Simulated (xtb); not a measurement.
## Run report: C2H3F3Zn (charge +1), energy and gradient calculation

- system: C2H3F3Zn (ZnMe(CF3)), charge +1, multiplicity 2
- method: GFN1-xTB (xtb 6.7.1)

The geometry is that of the parent species in another charge or spin state. The geometry comes from this level: GFN2-xTB.

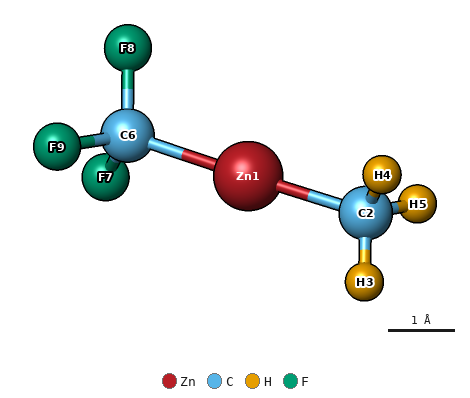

*The input geometry (ball-and-stick view, seen at a tilt; atoms are numbered from 1 in the order of the input). Sticks mark near contacts.*

Input file (struc.tmol)
```
$coord
     -0.026286090394      0.048414783313      0.169357255289  zn
      0.002494438485     -0.028742734356      3.981804122676  c
     -1.566923108017      1.053371136389      4.731949805108  h
      1.742610945824      0.768532717624      4.709121913522  h
     -0.159341706828     -1.952956360756      4.665790493485  h
     -0.016724076203      0.046619543495     -3.797858181705  c
     -2.081004202960     -1.078466699324     -4.841553920336  f
      2.005131699057     -1.237052515703     -4.745272374287  f
      0.100042101038      2.380280129317     -4.873358011014  f
$end
```

Launched with:
```bash
xtb struc.tmol --grad --json -c 1 -u 1 --gfn 1 --parallel 1 | tee run.log
```

Log
```
* xtb version 6.7.1
   ID    Z sym.   atoms
    1   30 zn     1
    2    6 c      2, 6
    3    1 h      3-5
    4    9 f      7-9

           -------------------------------------------------
          |                Calculation Setup                |
           -------------------------------------------------

          program call               : xtb struc.tmol --grad --json -c 1 -u 1 --gfn 1 --parallel 1
          coordinate file            : struc.tmol
          omp threads                :                     1

           -------------------------------------------------
          |                 G F N 1 - x T B                 |
           -------------------------------------------------

      * Hamiltonian:
        H0-scaling (s, p, d)           1.850000    2.250000    2.000000
        zeta-weighting                 0.000000
      * Dispersion:
        s8                             2.400000
        a1                             0.630000
        a2                             5.000000
        s9                             0.000000
      * Repulsion:
        kExp                           1.500000
        rExp                           1.000000
      * Coulomb:
        alpha                          2.000000
        third order                    atomic
        anisotropic                    false
      * Halogen bond correction:
        rad-scale                      1.300000
        damping                        0.440000

          ...................................................
          :                      SETUP                      :
          :.................................................:
          :  # basis functions                  30          :
          :  # atomic orbitals                  30          :
          :  # shells                           18          :
          :  # electrons                        33          :
          :  # halogen bonds                     0          :
          :  max. iterations                   250          :
          :  Hamiltonian                  GFN1-xTB          :
          :  restarted?                      false          :
          :  GBSA solvation                  false          :
          :  PC potential                    false          :
          :  electronic temp.          300.0000000     K    :
          :  accuracy                    1.0000000          :
          :  -> integral cutoff          0.2500000E+02      :
          :  -> integral neglect         0.1000000E-07      :
          :  -> SCF convergence          0.1000000E-05 Eh   :
          :  -> wf. convergence          0.2000000E-04 e    :
          :  Broyden damping             0.4000000          :
          :  net charge                          1          :
          :  unpaired electrons                  1          :
          ...................................................

 iter      E             dE          RMSdq      gap      omega  full diag
   1    -21.3974699 -0.213975E+02  0.666E+00    4.35       0.0  T
   2    -21.5246572 -0.127187E+00  0.404E+00    4.88       1.0  T
   3    -21.5566681 -0.320109E-01  0.271E+00    4.39       1.0  T
   4    -21.5855589 -0.288908E-01  0.480E-01    4.63       1.0  T
   5    -21.5905953 -0.503647E-02  0.147E-01    4.61       1.0  T
   6    -21.5906865 -0.911830E-04  0.493E-02    4.61       1.0  T
   7    -21.5907066 -0.200984E-04  0.773E-03    4.61       4.3  T
   8    -21.5907069 -0.312385E-06  0.382E-03    4.61       8.7  T
   9    -21.5907070 -0.439893E-07  0.913E-05    4.61     365.2  T
  10    -21.5907070 -0.787708E-10  0.484E-06    4.61    6893.6  T

   *** convergence criteria satisfied after 10 iterations ***

         #    Occupation            Energy/Eh            Energy/eV
      -------------------------------------------------------------
         1        2.0000           -1.0968028             -29.8455
       ...           ...                  ...                  ...
        11        2.0000           -0.7511600             -20.4401
        12        2.0000           -0.7511135             -20.4388
        13        2.0000           -0.7505045             -20.4223
        14        2.0000           -0.7422391             -20.1974
        15        2.0000           -0.7421297             -20.1944
        16        2.0000           -0.7130908             -19.4042
        17        1.0000           -0.6435715             -17.5125 (HOMO)
        18                         -0.4739880             -12.8979 (LUMO)
        19                         -0.4083122             -11.1107
        20                         -0.4076563             -11.0929
        21                         -0.3383670              -9.2074
        22                         -0.2554759              -6.9519
       ...                                ...                  ...
        30                          0.4425523              12.0425
      -------------------------------------------------------------
                  HL-Gap            0.1695835 Eh            4.6146 eV
             Fermi-level           -0.6185555 Eh          -16.8318 eV

 SCC (total)                   0 d,  0 h,  0 min,  0.017 sec
 SCC setup                      ...        0 min,  0.000 sec (  1.088%)
 Dispersion                     ...        0 min,  0.000 sec (  0.533%)
 classical contributions        ...        0 min,  0.000 sec (  0.241%)
 integral evaluation            ...        0 min,  0.004 sec ( 23.726%)
 iterations                     ...        0 min,  0.005 sec ( 28.920%)
 molecular gradient             ...        0 min,  0.007 sec ( 42.728%)
 printout                       ...        0 min,  0.000 sec (  2.498%)

         :::::::::::::::::::::::::::::::::::::::::::::::::::::
         ::                     SUMMARY                     ::
         :::::::::::::::::::::::::::::::::::::::::::::::::::::
         :: total energy             -21.511936714337 Eh    ::
         :: gradient norm              0.105926792749 Eh/a0 ::
         :: HOMO-LUMO gap              4.614601027468 eV    ::
         ::.................................................::
         :: SCC energy               -21.590706968657 Eh    ::
         :: -> electrostatic           0.162744997347 Eh    ::
         :: repulsion energy           0.080789034333 Eh    ::
         :: dispersion energy         -0.002018780013 Eh    ::
         :: halogen bond corr.         0.000000000000 Eh    ::
         :: add. restraining           0.000000000000 Eh    ::
         :: total charge               1.000000000000 e     ::
         :::::::::::::::::::::::::::::::::::::::::::::::::::::

           -------------------------------------------------
          |                Property Printout                |
           -------------------------------------------------

    * Orbital Energies and Occupations

         #    Occupation            Energy/Eh            Energy/eV
      -------------------------------------------------------------
         1        2.0000           -1.0968028             -29.8455
       ...           ...                  ...                  ...
         5        2.0000           -0.8476104             -23.0647
         6        2.0000           -0.8318231             -22.6351
         7        2.0000           -0.8317078             -22.6319
         8        2.0000           -0.8296264             -22.5753
         9        2.0000           -0.7703200             -20.9615
        10        2.0000           -0.7702917             -20.9607
        11        2.0000           -0.7511600             -20.4401
        12        2.0000           -0.7511135             -20.4388
        13        2.0000           -0.7505045             -20.4223
        14        2.0000           -0.7422391             -20.1974
        15        2.0000           -0.7421297             -20.1944
        16        2.0000           -0.7130908             -19.4042
        17        1.0000           -0.6435715             -17.5125 (HOMO)
        18                         -0.4739880             -12.8979 (LUMO)
        19                         -0.4083122             -11.1107
        20                         -0.4076563             -11.0929
        21                         -0.3383670              -9.2074
        22                         -0.2554759              -6.9519
        23                         -0.2553261              -6.9478
        24                         -0.2103674              -5.7244
        25                         -0.2086565              -5.6778
        26                         -0.2083493              -5.6695
        27                          0.0455831               1.2404
        28                          0.0468709               1.2754
       ...                                ...                  ...
        30                          0.4425523              12.0425
      -------------------------------------------------------------
                  HL-Gap            0.1695835 Eh            4.6146 eV
             Fermi-level           -0.6185555 Eh          -16.8318 eV

  Mulliken/CM5 charges         n(s)   n(p)   n(d)
     1zn    0.60644  0.68561   1.091  0.303  0.000
     2c    -0.06437 -0.24758   1.074  2.991  0.000
     3h     0.11575  0.16463   0.884  0.000  0.000
     4h     0.11613  0.16507   0.884  0.000  0.000
     5h     0.11608  0.16496   0.884  0.000  0.000
     6c     0.58984  0.61232   1.114  2.297  0.000
     7f    -0.15944 -0.18112   1.819  5.341  0.000
     8f    -0.16162 -0.18354   1.819  5.343  0.000
     9f    -0.15879 -0.18034   1.819  5.340  0.000

Wiberg/Mayer (AO) data.
largest (>0.10) Wiberg bond orders for each atom

 ---------------------------------------------------------------------------
     #   Z sym  total        # sym  WBO       # sym  WBO       # sym  WBO
 ---------------------------------------------------------------------------
     1  30 zn   1.552 --     2 c    0.770     6 c    0.471
     2   6 c    3.813 --     3 h    0.942     4 h    0.942     5 h    0.941
                             1 zn   0.770     6 c    0.115
     3   1 h    0.985 --     2 c    0.942
     4   1 h    0.985 --     2 c    0.942
     5   1 h    0.985 --     2 c    0.941
     6   6 c    3.578 --     9 f    0.997     7 f    0.996     8 f    0.993
                             1 zn   0.471     2 c    0.115
     7   9 f    1.200 --     6 c    0.996
     8   9 f    1.199 --     6 c    0.993
     9   9 f    1.201 --     6 c    0.997
 ---------------------------------------------------------------------------

Topologies differ in total number of bonds
Writing topology from bond orders to xtbtopo.mol

 dipole moment from electron density (au)
     X       Y       Z
  -0.0328   0.0418   1.3698  total (Debye):    3.484

           -------------------------------------------------
          | TOTAL ENERGY              -21.511936714337 Eh   |
          | GRADIENT NORM               0.105926792749 Eh/α |
          | HOMO-LUMO GAP               4.614601027468 eV   |
           -------------------------------------------------

------------------------------------------------------------------------
------------------------------------------------------------------------
 total:
 *  cpu-time:     0 d,  0 h,  0 min,  0.032 sec
 * ratio c/w:     1.000 speedup
 SCF:
 *  cpu-time:     0 d,  0 h,  0 min,  0.017 sec
 * ratio c/w:     1.000 speedup
```

Standard error
```
normal termination of xtb
```

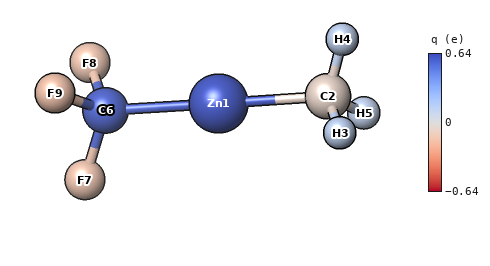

*Mulliken charges, as the colour of each atom (ball-and-stick view, seen at a tilt; atoms are numbered from 1 in the order of the input).*

By element: Zn +0.61, C −0.06 to +0.59, H +0.12 and F −0.16 e.

Summary

| quantity | value |
| --- | --- |
| outcome | converged |
| electrons treated | 33 |
| total energy | −21.511937 hartree |
| dispersion energy | −0.002019 hartree |
| basis functions | 30 |
| largest force | 4.166 eV/Å |
| hardware | 1 thread of AMD EPYC 7571, 176 GiB of memory available, shared host |
| peak memory | 0.07 GiB |
